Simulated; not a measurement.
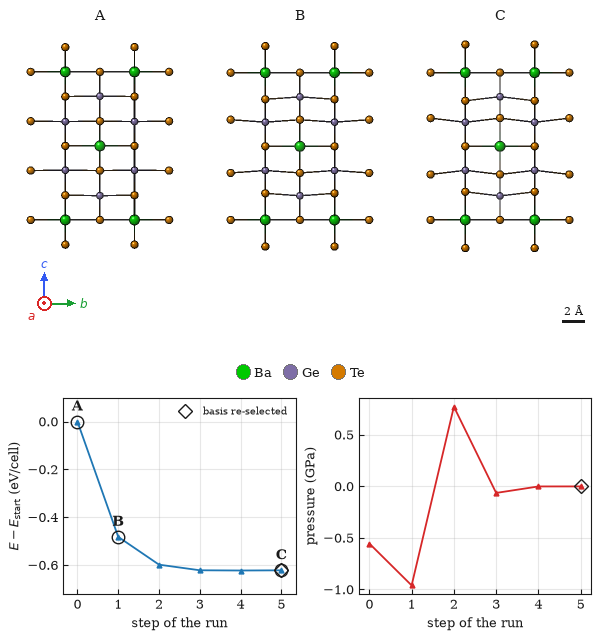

Frames of a relaxation of solid BaGe$_{2}$Te$_{3}$ (built on the NaPr2Se3-71 type type), marked on the history of the run. Style: ball-and-stick. Shown: the conventional cell (2 times the calculation's cell), along the a axis. Lengths and directions refer to the drawn axes.

Computed with an electronic-structure code, DFT, PBEsol, plane waves, PAW.

Input file:
```yaml
crystal:
  lattice:
    - [-2.24751618, 3.18259355, 6.81004745]
    - [2.24751618, -3.18259355, 6.81004745]
    - [2.24751618, 3.18259355, -6.81004745]
  atoms:
    - { symbol: Ba, position: [0.0, 0.0, 0.0] }
    - { symbol: Ge, position: [0.66414426, 0.66414426, 0.0] }
    - { symbol: Ge, position: [0.33585574, 0.33585574, 0.0] }
    - { symbol: Te, position: [0.5, 0.0, 0.5] }
    - { symbol: Te, position: [0.16675615, 0.66675615, 0.5] }
    - { symbol: Te, position: [0.83324385, 0.33324385, 0.5] }
kpoints:
  mp_grid: { grid: [6, 6, 6] }
hamiltonian:
  xc: pbesol
scf:
  occupations: { method: fermi_dirac, width: 0.03 }
relax:
  f_tol: 0.01
  cell: {}
  max_steps: 120
```

Run as
```bash
dft run input.yaml --threads 2 --pin off --max-ram 2211MiB --backend cpu --events-out ev --progress --plain --runs-dir out
```

Q: What happens along the run?

A: The largest moves relative to the cell, 0.33 Å, are those of Te5 and Te6. Te6 goes along −c. By element the largest moves are Te 0.33 Å, Ge 0.02 Å. Ba stays in place. The volume changes by −3.1 %, with a 4.495 → 4.368 Å (−2.8 %), b 6.365 → 6.379 Å (+0.2 %), c 13.620 → 13.548 Å (−0.5 %). Among the contacts that change: Ge2–Te6 3.218 → 2.946 Å, Ba1–Te5 3.195 → 3.387 Å, Ge2–Te4 3.170 → 3.106 Å, Ge2–Te5 3.183 → 3.212 Å. Among the angles between lasting bonds that change: Te6–Ge3–Te6 178.7° → 166.4°, Ge3–Te6–Ge3 178.7° → 166.4°, Ba1–Te6–Ba1 89.4° → 80.3°. The space group stays Immm (No. 71). After 4 accepted moves (5 points after the start) the energy has fallen by 0.622 eV per cell of the calculation. Largest force component: 1.7 eV/Å at the start, 0.0058 eV/Å at the end. The pressure goes from −0.55 to 0.00 GPa. At 1 point the geometry stayed and the basis and grid were re-selected for the new cell (energy shift of 0.7 meV per cell of the calculation at most each time). From step 0 to 1: Te atoms move most (0.19 Å), volume −0.7 %, energy −0.482 eV per cell of the calculation. From step 1 to 5: Te atoms move most (0.14 Å), volume −2.5 %, energy −0.140 eV per cell of the calculation.

```csv
step,"E − E(0), meV/atom","largest force component, eV/Å","pressure, GPa","volume, Å³/atom",note
0,0.00,1.7210,-0.55,32.475,
1,-80.32,0.7543,-0.96,32.255,
2,-99.69,0.2972,0.77,31.054,
3,-103.60,0.0617,-0.06,31.494,
4,-103.76,0.0058,0.00,31.458,
5,-103.64,0.0058,0.00,31.458,"same geometry, new basis"
```

The PBEsol relaxation behind this (6 atoms in its input) took 52 s on 2 threads of Arm Neoverse V2, with a peak memory of 0.72 GiB. The host was shared, and the program was a development build.
